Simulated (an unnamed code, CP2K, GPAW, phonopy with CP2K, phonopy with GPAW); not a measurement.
# BaAl3 (Pm-3m): modes at Γ in several programs

Is this structure of BaAl3 (Pm-3m) stable at the zone centre, and do the programs agree?

Program: the unnamed code. Level of theory: DFT PBEsol, scalar-relativistic, plane waves, PAW (first level). Results are calculated unless marked as measured.

The structure was built from a prototype and need not be the compound's stable phase.

**1. Starting point**

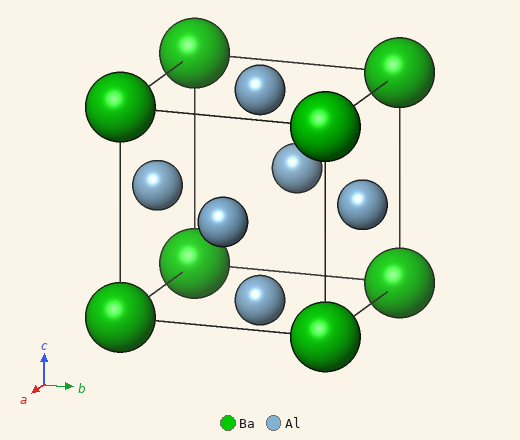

Start, viewed from a free direction; barium green, aluminium light blue. Some periodic images of atoms are drawn too.

**2. A first look**

A cheap run with smearing and empty bands tells whether the crystal has a gap, which sets the smearing width and the k meshes later on.

Contents of input.yaml:

```yaml
crystal:
  lattice:
    - [4.76220316, 0.0, 0.0]
    - [0.0, 4.76220316, 0.0]
    - [0.0, 0.0, 4.76220316]
  atoms:
    - { symbol: Ba, position: [0.0, 0.0, 0.0] }
    - { symbol: Al, position: [0.0, 0.5, 0.5] }
    - { symbol: Al, position: [0.5, 0.0, 0.5] }
    - { symbol: Al, position: [0.5, 0.5, 0.0] }
kpoints:
  mp_grid: { grid: [4, 4, 4] }
hamiltonian:
  xc: pbesol
scf:
  occupations: { method: gaussian, width: 0.1 }
output:
  forces: true
  stress: true
  eigenvalues: true
```

Started as:

```
> dft run input.yaml --threads 2 --pin off --max-ram 5120MiB --backend cpu --events-out ev --progress --plain --runs-dir out
```

Numbers of over 12 decimals in the logs are rounded to 6 here.

Output:

```text
Engine: dft, aarch64-unknown-linux-gnu
Pseudopotentials: kind: paw
Pseudopotential: Ba, paw, valence charge 10, recommended cutoff 420 eV (normal), Ba.paw
Pseudopotential: Al, paw, valence charge 3, recommended cutoff 420 eV (normal), Al.paw
Functional definition: PBEsol
  exchange = pbesol_x
  correlation = pbesol_c
Crystal: 4 atoms, lattice volume = 108.000 Å³
Basis set: ecut = 420 eV, 2103 PW (Γ), exchange–correlation on 64×64×64 points (8 copies of the dense FFT grid, shifted against one another)
Bands: 14, of which v1, the nominal top of the filled ones, is band 10 counted from 1 (9 counted from 0)
Symmetry: 48 space group operations
Space group: Pm-3m (ITA 221), of the structure as read, at distance tolerance 4.8e-5 Å
k-points: 10 of 64
Non-local potential: Ba, projectors of the file, l = 0: 3, l = 1: 2, l = 2: 2, l = 3: 2
Non-local potential: Al, projectors of the file, l = 0: 2, l = 1: 2, l = 2: 1
[...]
E_smearing   = -0.014130  (= −TS)
  E_closure    = 0.000000  (closes the sum)
  Σ components = -7435.563968   (vs F -7435.563968, Δ=0.00e0)
--- Forces (eV/Å), atoms counted from 1 ---
  atom   1  Ba     0.00000000     0.00000000    -0.00000000
  atom   2  Al     0.00000000     0.00000000    -0.00000000
  atom   3  Al    -0.00000000     0.00000000    -0.00000000
  atom   4  Al     0.00000000    -0.00000000    -0.00000000
  max |Σ_I F_I| component: 4.68e-31 eV/Å
--- Stress (GPa, compression-positive) ---
       -3.595975       0.000000       0.000000
        0.000000      -3.595975       0.000000
        0.000000       0.000000      -3.595975
  P = ⅓ Tr σ = -3.5960 GPa (-35.960 kbar)
--- Band table (eV; the first three rows and the last of 10) ---
  k-point 0: bands = [... 6 lower, 3.7374, 5.7592, 5.7592, 5.7592, 9.0659, 9.0659, 9.0659, 9.1623]
  k-point 1: bands = [... 6 lower, 4.1186, 5.5569, 5.5569, 6.5350, 7.2512, 8.0216, 8.0216, 9.3062]
  k-point 2: bands = [... 6 lower, 4.9922, 5.3208, 5.3208, 5.6526, 7.9146, 7.9146, 8.3837, 9.0990]
  k-point 9: bands = [... 6 lower, 2.0154, 3.4765, 5.7675, 5.7675, 5.7675, 9.8207, 11.2934, 11.2934]
[key lines of the parts left out:]
SCF converged after 6 iterations
Free energy (F): -7435.563968 eV
Fermi energy:    6.081724 eV
```

The job ended after 0.77 s (2 threads of Arm Neoverse V1, shared host; peak memory 0.31 GiB).

Worked out from the results:

| Item | Value |
| --- | --- |
| pressure | -3.596 GPa |
| volume per atom | 27.00 Å³ |
| gap on the k-mesh | 0 eV |

No gap opens on this mesh, so smearing is kept; the start stands at -3.6 GPa.

**3. Relaxing the cell and atoms**

Harmonic phonons need atoms free of forces, and the cell at zero pressure is wanted, so the reference level first brings cell and atoms to rest.

input.yaml, as its differences from that of step 2:

```diff
@@ -11,3 +11,3 @@
 kpoints:
-  mp_grid: { grid: [4, 4, 4] }
+  mp_grid: { grid: [8, 8, 8] }
 hamiltonian:
@@ -20 +20,6 @@
   eigenvalues: true
+relax:
+  adjacent_minimum: "off"
+  f_tol: 0.005
+  max_steps: 80
+  cell: { stress_tol: 0.05 }
```

Output:

```text
[...]
Crystal: 4 atoms, lattice volume = 108.000 Å³
Basis set: ecut = 420 eV, 2103 PW (Γ), exchange–correlation on 64×64×64 points (8 copies of the dense FFT grid, shifted against one another)
Bands: 14, of which v1, the nominal top of the filled ones, is band 10 counted from 1 (9 counted from 0)
Symmetry: 48 space group operations
[...]
k-points: 35 of 512
[...]
SCF iter   1: F=—  HF=-7435.552530 eV  |F-HF|=—  |Δ(HF+E_count)|=         —  Δρ=1.75e-3  dr2=3.93e-3  ethr=1.77e-3  ⟨swp⟩=6.8  Hψ=3475  notcnv=0
[...]
SCF iter   6: F=-7435.551632 eV  HF=-7435.551632 eV  |F-HF|=3.09e-9  |Δ(HF+E_count)|=   3.13e-9  Δρ=1.58e-6  dr2=6.35e-9  ethr=5.26e-10  ⟨swp⟩=5.3  Hψ=2242  notcnv=0
SCF 1 converged in 6 iterations: F = -7435.551632 eV  dr2 = 6.35e-9
[...]
relax step   1: F+E_penalty+E_count = -7435.55163155 eV  Δ(F+E_penalty+E_count) = +0.000e0 eV  max|allowed force component| = 8.053e-31 eV/Å  Δτ_max = 0.0000 Å  P = -3.456 GPa  Ω = 108.000 Å³  (6 SCF iters, dr2 threshold 1.00e-7 eV, accepted)
[...]
relax step   2: F+E_penalty+E_count = -7435.67343163 eV  Δ(F+E_penalty+E_count) = -1.218e-1 eV  max|allowed force component| = 2.075e-31 eV/Å  Δτ_max = 0.0000 Å  P = -0.430 GPa  Ω = 98.715 Å³  energy of the carried Pulay correction = +1.276e-3 eV  (5 SCF iters, dr2 threshold 4.00e-7 eV, accepted)
[...]
relax step   4: F+E_penalty+E_count = -7435.67491476 eV  Δ(F+E_penalty+E_count) = -2.710e-5 eV  max|allowed force component| = 3.328e-31 eV/Å  Δτ_max = 0.0000 Å  P = -0.002 GPa  Ω = 97.729 Å³  energy of the carried Pulay correction = +1.418e-3 eV  (4 SCF iters, dr2 threshold 2.05e-8 eV, accepted)
[...]
relax step   5: F+E_penalty+E_count = -7435.67409630 eV  Δ(F+E_penalty+E_count) = +8.185e-4 eV  max|allowed force component| = 2.383e-31 eV/Å  Δτ_max = 0.0000 Å  P = -0.019 GPa  Ω = 97.729 Å³  stress off target by 1.93e-2 GPa  SCF on the basis re-selected at this cell (its energy is not comparable with the rows above)  (5 SCF iters)
basis re-selected at this cell: Δ(F+E_penalty+E_count) = +8.185e-4 eV, ΔP = -0.018 GPa vs the last step (what re-selecting the basis moved, of the pressure what is left beyond the Pulay correction that the steps carried, after the strain that the cell walked since its last selection, with what the two solves' SCF thresholds leave and, on support functions, any second-order correction that the steps lacked; it is no m [...]
SCF converged after 5 iterations
Free energy (F): -7435.674096 eV
[...]
Internal energy: -7435.657507 eV  (E = F + TS)
E sigma→0 (E₀):  -7435.665802 eV
Entropy (-TS):   -0.016589 eV (-4.147 meV/atom)
Fermi energy:    7.150580 eV
[...]
--- Stress (GPa, compression-positive) ---
       -0.019251       0.000000      -0.000000
        0.000000      -0.019251       0.000000
       -0.000000       0.000000      -0.019251
  P = ⅓ Tr σ = -0.0193 GPa (-0.193 kbar)
--- Band table (eV; the first three rows and the last of 35) ---
  k-point 0: bands = [... 6 lower, 4.6337, 6.7078, 6.7078, 6.7078, 10.0117, 10.0117, 10.0117, 10.1722]
  k-point 1: bands = [... 6 lower, 4.7388, 6.6241, 6.6241, 6.8516, 9.4058, 9.4058, 9.5385, 10.0835]
  k-point 2: bands = [... 6 lower, 5.0532, 6.4039, 6.4039, 7.4553, 8.3145, 9.0472, 9.0472, 10.2817]
  k-point 34: bands = [... 6 lower, 2.7954, 4.0838, 6.8882, 6.8882, 6.8882, 11.1727, 12.5307, 12.5307]
--- Relaxed structure (4 steps of the walk, 4 accepted, 1 SCFs on fresh bases) ---
  F+E_penalty+E_count = -7435.67409630 eV   max|allowed force component| = 2.383e-31 eV/Å   (the final SCF, on the basis selected at the relaxed cell)
  cell:  # Å, volume = 97.7293 Å³
    - [4.606187, 0, 0.0]
    - [0, 4.606187, 0]
    - [0.0, 0, 4.606187]
  atoms:
    - { symbol: Ba, position: [0, 0, 0] }
    - { symbol: Al, position: [0, 0.5, 0.5] }
    - { symbol: Al, position: [0.5, 0, 0.5] }
    - { symbol: Al, position: [0.5, 0.5, 0] }
```

Wall time 8.4 s (2 threads); peak memory 0.38 GiB; 16 s of CPU time.

The steps of the relaxation:

```csv
step,energy less that of the first step (eV),largest force component (eV/Å),pressure (GPa),volume (Å³)
1,0.0000,0.0000,-3.46,108.00
2,-0.1218,0.0000,-0.43,98.72
3,-0.1233,0.0000,0.09,97.52
4,-0.1233,0.0000,0.00,97.73
5*,-0.1225,0.0000,-0.02,97.73
```

Relaxation steps marked * repeat the geometry before them on a plane-wave basis chosen anew for their cell, so energy and pressure can jump there.

The run keeps the 48 symmetry operations that it works with, so distortions that break them were not tested.

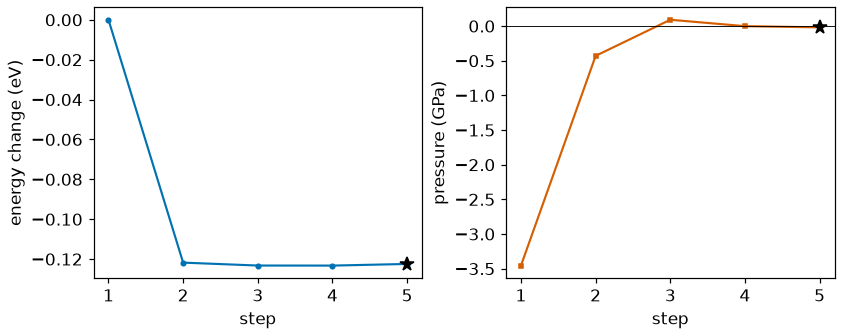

Energy and pressure along the relaxation. Stars mark steps on a basis chosen anew.

```csv
"conventional cell, symmetrised",before,after,change
a (Å),4.762,4.606,-3.3 %
b (Å),4.762,4.606,-3.3 %
c (Å),4.762,4.606,-3.3 %
volume (Å³/atom),27.00,24.43,-9.5 %
```

The relaxed structure:

```xyz
4
Lattice="4.6062 0.0000 0.0000 0.0000 4.6062 0.0000 0.0000 0.0000 4.6062" Properties=species:S:1:pos:R:3 pbc="T T T"
Ba    0.0000    0.0000    0.0000
Al    0.0000    2.3031    2.3031
Al    2.3031    0.0000    2.3031
Al    2.3031    2.3031    0.0000
```

Numbers from this step:

```
pressure        : -0.01925 GPa
volume per atom : 24.43 Å³
```

**4. Relaxing the cell and atoms**

The search is taken up again from its last cell.

input.yaml, the sections that differ from step 3:

```yaml
crystal:
  lattice:
    - [4.6061871859, 0.0, 0.0]
    - [0.0, 4.6061871859, 0.0]
    - [0.0, 0.0, 4.6061871859]
  atoms:
    - { symbol: Ba, position: [0.0, 0.0, 0.0] }
    - { symbol: Al, position: [0.0, 0.5, 0.5] }
    - { symbol: Al, position: [0.5, 0.0, 0.5] }
    - { symbol: Al, position: [0.5, 0.5, 0.0] }
output:
  forces: true
  stress: true
  eigenvalues: true
  write_density: true
  write_potential: true
  elf: true
  volumetric_format: npy
# kpoints, hamiltonian, scf, relax: as in step 3
```

Output:

```text
[...]
Crystal: 4 atoms, lattice volume = 97.729 Å³
Basis set: ecut = 420 eV, 1935 PW (Γ), exchange–correlation on 64×64×64 points (8 copies of the dense FFT grid, shifted against one another)
Bands: 14, of which v1, the nominal top of the filled ones, is band 10 counted from 1 (9 counted from 0)
Symmetry: 48 space group operations
[...]
k-points: 35 of 512
[...]
SCF iter   1: F=—  HF=-7435.675285 eV  |F-HF|=—  |Δ(HF+E_count)|=         —  Δρ=2.07e-3  dr2=5.18e-3  ethr=1.77e-3  ⟨swp⟩=7.1  Hψ=3478  notcnv=0
[...]
SCF iter   6: F=-7435.674096 eV  HF=-7435.674096 eV  |F-HF|=5.60e-9  |Δ(HF+E_count)|=   6.02e-8  Δρ=2.27e-6  dr2=9.87e-9  ethr=5.26e-10  ⟨swp⟩=9.1  Hψ=3390  notcnv=0
SCF 1 converged in 6 iterations: F = -7435.674096 eV  dr2 = 9.87e-9
[...]
relax step   1: F+E_penalty+E_count = -7435.67409630 eV  Δ(F+E_penalty+E_count) = +0.000e0 eV  max|allowed force component| = 1.064e-30 eV/Å  Δτ_max = 0.0000 Å  P = -0.019 GPa  Ω = 97.729 Å³  (6 SCF iters, dr2 threshold 1.00e-7 eV, accepted)
[...]
eigensolver tolerance schedule: the retry pair's looser diagonalisation over-reported the residual by 2904.80 of it (diagonalisation noise at 0.25 of the residual, at the tolerance the schedule requests for it); recorded, not acted on — ethr = c·dr2/N_el stays at c = 1.0e-1
[...]
SCF 2 converged in 4 iterations: F = -7435.674096 eV  dr2 = 1.83e-11
relax step   2: F+E_penalty+E_count = -7435.67409630 eV  Δ(F+E_penalty+E_count) = -3.522e-9 eV  max|allowed force component| = 8.854e-31 eV/Å  Δτ_max = 0.0000 Å  P = -0.019 GPa  Ω = 97.729 Å³  stress off target by 1.93e-2 GPa  SCF on the basis re-selected at this cell (its energy is not comparable with the rows above)  (4 SCF iters)
basis re-selected at this cell: Δ(F+E_penalty+E_count) = -3.522e-9 eV, ΔP = +0.000 GPa vs the last step (what re-selecting the basis moved, of the pressure what is left beyond the Pulay correction that the steps carried, after the strain that the cell walked since its last selection, with what the two solves' SCF thresholds leave and, on support functions, any second-order correction that the steps lacked; it is no m [...]
SCF converged after 4 iterations
Free energy (F): -7435.674096 eV
[...]
Internal energy: -7435.657507 eV  (E = F + TS)
E sigma→0 (E₀):  -7435.665802 eV
Entropy (-TS):   -0.016589 eV (-4.147 meV/atom)
Fermi energy:    7.150580 eV
[...]
--- Stress (GPa, compression-positive) ---
       -0.019252       0.000000       0.000000
        0.000000      -0.019252       0.000000
        0.000000       0.000000      -0.019252
  P = ⅓ Tr σ = -0.0193 GPa (-0.193 kbar)
--- Band table (eV; the first three rows and the last of 35) ---
  k-point 0: bands = [... 6 lower, 4.6337, 6.7078, 6.7078, 6.7078, 10.0117, 10.0117, 10.0117, 10.1722]
  k-point 1: bands = [... 6 lower, 4.7388, 6.6241, 6.6241, 6.8516, 9.4058, 9.4058, 9.5385, 10.0835]
  k-point 2: bands = [... 6 lower, 5.0532, 6.4039, 6.4039, 7.4553, 8.3145, 9.0472, 9.0472, 10.2817]
  k-point 34: bands = [... 6 lower, 2.7954, 4.0838, 6.8882, 6.8882, 6.8882, 11.1727, 12.5307, 12.5307]
--- Relaxed structure (1 steps of the walk, 1 accepted, 1 SCFs on fresh bases) ---
[...]
cell:  # Å, volume = 97.7293 Å³
    - [4.6061871859, 0.0, 0.0]
    - [0.0, 4.6061871859, 0.0]
    - [0.0, 0.0, 4.6061871859]
  atoms:
    - { symbol: Ba, position: [0.0, 0.0, 0.0] }
    - { symbol: Al, position: [0.0, 0.5, 0.5] }
    - { symbol: Al, position: [0.5, 0.0, 0.5] }
    - { symbol: Al, position: [0.5, 0.5, 0.0] }
```

Run time: 3.7 s. Hardware: 2 threads; peak memory 0.37 GiB.

Little changed from the start: no atom moved by 0.005 Å and no cell edge by 0.1 %.

**5. Tight relaxation**

Linear response wants forces and stress near zero, so the relaxation is tightened. Mesh or smearing change with it, which can move the cell a little.

input.yaml, the sections that differ from step 4:

```yaml
scf:
  occupations: { method: methfessel_paxton, width: 0.15 }
output:
  forces: true
  stress: true
  eigenvalues: true
relax:
  adjacent_minimum: "off"
  f_tol: 0.001
  max_steps: 60
  cell: { stress_tol: 0.01 }
# crystal, kpoints, hamiltonian: as in step 4
```

Output:

```text
[...]
Crystal: 4 atoms, lattice volume = 97.729 Å³
Basis set: ecut = 420 eV, 1935 PW (Γ), exchange–correlation on 64×64×64 points (8 copies of the dense FFT grid, shifted against one another)
Bands: 14, of which v1, the nominal top of the filled ones, is band 10 counted from 1 (9 counted from 0)
Symmetry: 48 space group operations
[...]
k-points: 35 of 512
[...]
SCF iter   1: F=—  HF=-7435.668319 eV  |F-HF|=—  |Δ(HF+E_count)|=         —  Δρ=2.09e-3  dr2=5.29e-3  ethr=1.77e-3  ⟨swp⟩=6.8  Hψ=3367  notcnv=0
[...]
SCF iter   6: F=-7435.667144 eV  HF=-7435.667144 eV  |F-HF|=6.52e-9  |Δ(HF+E_count)|=   6.41e-8  S|Δr|=    0.00e0  Δρ=2.37e-6  dr2=1.12e-8  ethr=5.26e-10  ⟨swp⟩=5.2  Hψ=2332  notcnv=0
SCF 1 converged in 6 iterations: F = -7435.667144 eV  dr2 = 1.12e-8
[...]
relax step   1: F+E_penalty+E_count = -7435.66714381 eV  Δ(F+E_penalty+E_count) = +0.000e0 eV  max|allowed force component| = 8.628e-31 eV/Å  Δτ_max = 0.0000 Å  P = -0.015 GPa  Ω = 97.729 Å³  (6 SCF iters, dr2 threshold 1.00e-7 eV, accepted)
[...]
relax step   2: F+E_penalty+E_count = -7435.66715058 eV  Δ(F+E_penalty+E_count) = -6.771e-6 eV  max|allowed force component| = 2.198e-31 eV/Å  Δτ_max = 0.0000 Å  P = +0.001 GPa  Ω = 97.693 Å³  energy of the carried Pulay correction = +5.277e-6 eV  (4 SCF iters, dr2 threshold 5.47e-10 eV, accepted)
[...]
relax step   3: F+E_penalty+E_count = -7435.66715058 eV  Δ(F+E_penalty+E_count) = -3.638e-12 eV  max|allowed force component| = 2.034e-31 eV/Å  Δτ_max = 0.0000 Å  P = +0.001 GPa  Ω = 97.693 Å³  stress off target by 1.37e-3 GPa  SCF on the basis re-selected at this cell (its energy is not comparable with the rows above)  (4 SCF iters)
[...]
SCF converged after 4 iterations
Stability not checked: this state was not tested for a lower state beside it, because cold or Methfessel-Paxton smearing, or corrected tetrahedra, fill the levels in a way that the test cannot read (fill_not_monotonic; see scf.lower_state_search)
Free energy (F): -7435.667151 eV
[...]
Internal energy: -7435.662762 eV  (E = F + TS)
E sigma→0 (E₀):  -7435.666053 eV
Entropy (-TS):   -0.004389 eV (-1.097 meV/atom)
Fermi energy:    7.154340 eV
[...]
--- Stress (GPa, compression-positive) ---
        0.001374       0.000000      -0.000000
        0.000000       0.001374      -0.000000
       -0.000000      -0.000000       0.001374
  P = ⅓ Tr σ = 0.0014 GPa (0.014 kbar)
--- Band table (eV; the first three rows and the last of 35) ---
  k-point 0: bands = [... 6 lower, 4.6370, 6.7113, 6.7113, 6.7113, 10.0156, 10.0156, 10.0156, 10.1759]
  k-point 1: bands = [... 6 lower, 4.7422, 6.6275, 6.6275, 6.8549, 9.4097, 9.4097, 9.5429, 10.0874]
  k-point 2: bands = [... 6 lower, 5.0566, 6.4070, 6.4070, 7.4587, 8.3187, 9.0511, 9.0511, 10.2857]
  k-point 34: bands = [... 6 lower, 2.7981, 4.0857, 6.8927, 6.8927, 6.8927, 11.1782, 12.5362, 12.5362]
--- Relaxed structure (2 steps of the walk, 2 accepted, 1 SCFs on fresh bases) ---
[...]
cell:  # Å, volume = 97.6935 Å³
    - [4.605624, 0, 0.0]
    - [0, 4.605624, 0]
    - [0.0, 0, 4.605624]
  atoms:
    - { symbol: Ba, position: [0, 0, 0] }
    - { symbol: Al, position: [0, 0.5, 0.5] }
    - { symbol: Al, position: [0.5, 0, 0.5] }
    - { symbol: Al, position: [0.5, 0.5, 0] }
```

Wall time 4.8 s (2 threads); peak memory 0.37 GiB; 9.3 s of CPU time.

Little changed from the start: no atom moved by 0.005 Å and no cell edge by 0.1 %.

Numbers from this step:

```
pressure        : 0.001374 GPa
volume per atom : 24.42 Å³
```

The pressure is down to 0.001 GPa, small enough for phonons.

(Continued in part 2 of 3.)

[Host names and launcher messages were left out of these logs when they were recorded.]

[Logs are printed without paths, hosts, clocks, repeated set-up lines and the standing remarks that a program may print on its own settings, such as how far it seeks lower states.]

[Hosts, paths, dates, database ids (printed as entryN), source tags and the programs' standing remarks are cut or masked in the printed files.]
